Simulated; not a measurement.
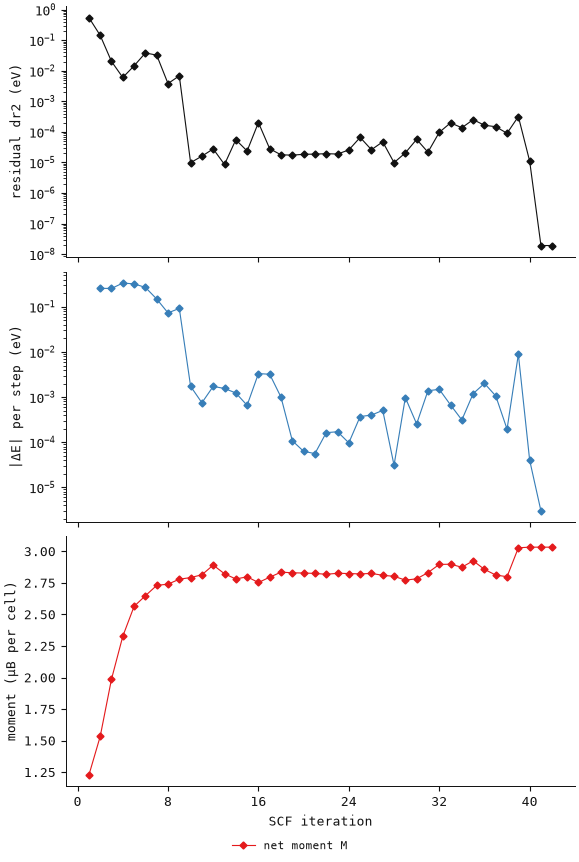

Figure. SCF iterations of a calculation: density residual dr2, step-to-step change of the Harris–Foulkes energy, magnetic moments. The run: WS (Fm-3m, 2 atoms in the cell; far from its equilibrium volume), by the program, DFT PBE+U, scalar-relativistic, plane waves, PAW; cutoff 420 eV, 6×6×6 k-mesh, Gaussian smearing of 0.1 eV, collinear spins, U = 6.2 eV on W d. Energy differences below 3 × 10⁻⁶ eV aren't drawn. dr2 is the charge part; the magnetisation has a residual of its own.

The run converged; it took 42 iterations. Up to iteration 38 density mixing fails to converge: the residual wanders between about 10⁻⁵ and 2.5 × 10⁻⁴ over the last 13 steps, with no lasting fall. After iteration 38 the program gave up density mixing and went on by direct minimisation of the free energy, which closed the SCF. The program keeps the magnetisation out of the quasi-Newton mixer until iteration 7 and then restarts the mixer with it. The residual starts near 0.5 and ends near 2 × 10⁻⁸ eV. The net moment goes from 1.2 to 3.0 μB per cell.

Time and hardware: the PBE+U single point behind this (2 atoms in its input) took 6.6 s (wall time) on one thread of Arm Neoverse V2, with a peak memory of 0.3 GiB. The host was shared with other jobs. The program was a development build.
